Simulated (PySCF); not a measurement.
C$_{6}$H$_{8}$N$_{2}$: NMR shielding calculation

The run: NMR shielding calculation of C$_{6}$H$_{8}$N$_{2}$. Method and program: GIAO PBE0/pcSseg-1 NMR shielding, non-relativistic, gas phase (PySCF 2.14.0).

The geometry comes from this level: GFN2-xTB, MD frame at 625 fs, 300 K. It belongs to a series of runs on one base structure; here: MD frame at 625 fs, 300 K. Figures and captions count atoms from 1; the log counts them from 0 in places.

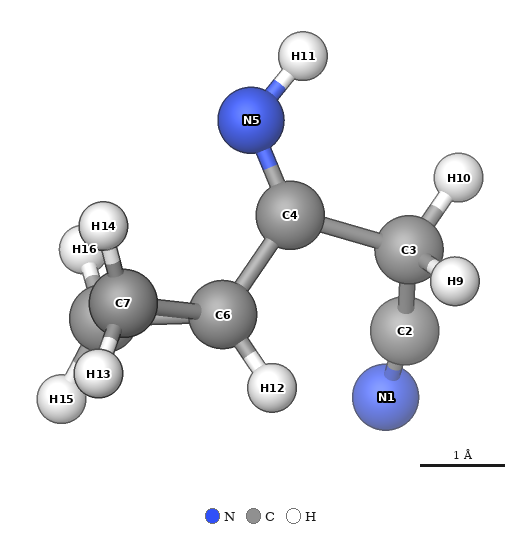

Fig. 1: The input geometry (ball-and-stick view, seen at a tilt; atoms are numbered from 1 in the order of the input).

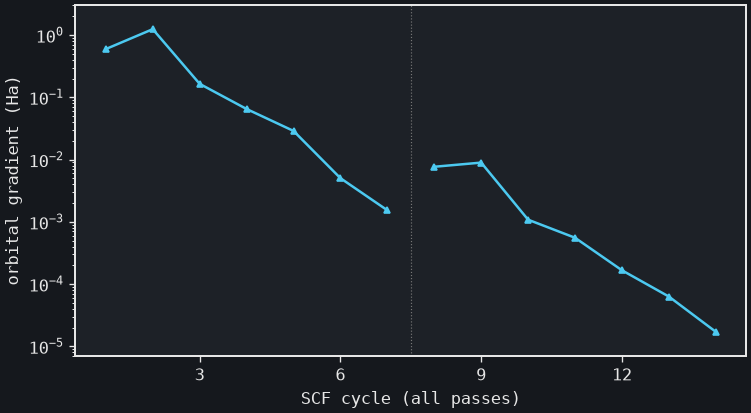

Fig. 2: Convergence of the self-consistent field: orbital gradient against the SCF cycle. The dotted line marks the change from a coarse to the final integration grid. The first 7 cycles use a coarse grid, the final grid takes over at cycle 8, and the field converges after 14 cycles in all.

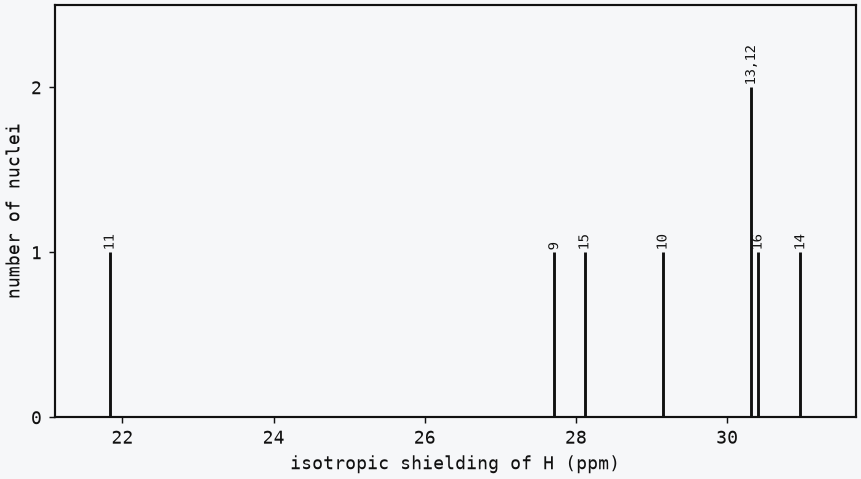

Fig. 3: Isotropic shieldings of the hydrogen nuclei in this fixed geometry, labelled by atom number; shielding grows to the right, so chemical shift grows to the left. The least shielded is H11 (21.8 ppm), the most shielded H14 (31.0 ppm).

The input and output of the run follow.

Input:
```
{"job": {"kind": "nmr", "xc": "PBE0", "basis": "pcSseg-1", "pop": false}, "charge": 0, "multiplicity": 1}
N     -3.107300    -2.496000     0.125800
C     -3.041200    -1.336900     0.042300
C     -2.737500     0.068300     0.018300
C     -1.305100     0.463100     0.623900
N     -1.124200     1.208300     1.589300
C     -0.239000    -0.393600     0.074900
C      1.217400     0.057600     0.186500
C      0.721700    -1.049900     1.042200
H     -2.674000     0.482000    -1.031500
H     -3.571100     0.622300     0.481400
H     -1.876700     1.807800     1.873300
H     -0.517600    -0.850100    -0.848200
H      1.951500    -0.220000    -0.586900
H      1.465800     0.975700     0.640300
H      1.118300    -2.145200     0.921400
H      0.445900    -0.892900     2.070100
```

The first line tells a small driver script what to run in PySCF; the rest is the geometry in Å.

Launch command:
```bash
OMP_NUM_THREADS=1 python <driver script> task.json out
```

Output:
```
coarse grid: 13600 points
cycle   1  E = -342.2929934451  dE =  1.157e+00  |g| = 5.944e-01  |ddm| = 3.662e+00
cycle   2  E = -342.0369814566  dE =  2.560e-01  |g| = 1.240e+00  |ddm| = 1.705e+00
cycle   3  E = -342.3741136416  dE = -3.371e-01  |g| = 1.641e-01  |ddm| = 1.138e+00
cycle   4  E = -342.3795774314  dE = -5.464e-03  |g| = 6.476e-02  |ddm| = 1.683e-01
cycle   5  E = -342.3803127623  dE = -7.353e-04  |g| = 2.879e-02  |ddm| = 6.253e-02
cycle   6  E = -342.3804964935  dE = -1.837e-04  |g| = 5.016e-03  |ddm| = 2.741e-02
cycle   7  E = -342.3805019026  dE = -5.409e-06  |g| = 1.531e-03  |ddm| = 5.524e-03
final grid: 132208 points
cycle   8  E = -342.4263537011  dE = -3.839e-05  |g| = 7.647e-03  |ddm| = 3.429e-02
cycle   9  E = -342.4263488690  dE =  4.832e-06  |g| = 8.921e-03  |ddm| = 1.511e-02
cycle  10  E = -342.4263686324  dE = -1.976e-05  |g| = 1.080e-03  |ddm| = 8.167e-03
cycle  11  E = -342.4263688302  dE = -1.978e-07  |g| = 5.540e-04  |ddm| = 1.060e-03
cycle  12  E = -342.4263688908  dE = -6.061e-08  |g| = 1.663e-04  |ddm| = 4.556e-04
cycle  13  E = -342.4263688960  dE = -5.207e-09  |g| = 6.297e-05  |ddm| = 1.566e-04
cycle  14  E = -342.4263688968  dE = -8.005e-10  |g| = 1.711e-05  |ddm| = 7.277e-05
converged SCF energy = -342.4263688968

GIAO shielding tensors (ppm)
atom      isotropic    diamagn.    paramagn.     s11        s22        s33       span
  0 N      -56.702     338.714    -395.415   -234.398   -215.270    279.564    513.962
  1 C       62.375     262.602    -200.227    -52.480    -50.249    289.854    342.334
  2 C      148.796     251.686    -102.890    120.725    148.641    177.022     56.297
  3 C       14.309     251.598    -237.289    -86.637     17.347    112.217    198.854
  4 N      -57.705     323.055    -380.759   -359.854    -38.779    225.519    585.372
  5 C      169.230     253.651     -84.421    133.818    154.795    219.078     85.260
  6 C      173.388     249.482     -76.094    141.053    175.574    203.537     62.484
  7 C      159.803     253.241     -93.438    123.521    166.248    189.639     66.118
  8 H       27.715      28.353      -0.638     25.278     26.301     31.565      6.286
  9 H       29.148      26.566       2.582     24.945     28.377     34.123      9.178
 10 H       21.834      31.563      -9.729     14.992     25.050     25.459     10.467
 11 H       30.320      35.816      -5.495     23.687     29.881     37.392     13.705
 12 H       30.316      30.675      -0.359     24.690     26.156     40.102     15.412
 13 H       30.969      32.154      -1.184     25.553     28.192     39.164     13.611
 14 H       28.114      29.453      -1.339     23.644     24.080     36.618     12.973
 15 H       30.405      32.825      -2.421     25.602     28.149     37.464     11.863
```

Key numbers:

| quantity | value |
| --- | --- |
| outcome | converged |
| total energy | −342.426369 hartree |
| HOMO | −7.64 eV |
| LUMO | −0.72 eV |
| dipole moment | 3.23 D |
| isotropic shielding, N | −57.7 to −56.7 ppm |
| isotropic shielding, C | 14.3 to 173.4 ppm |
| isotropic shielding, H | 21.8 to 31.0 ppm |
| hardware | 1 CPU thread, shared host |
| wall time | 55 s |
| peak memory | 0.83 GiB |

Hardware used: one thread of Intel Xeon at 2.5 GHz. The machine was shared with other jobs.
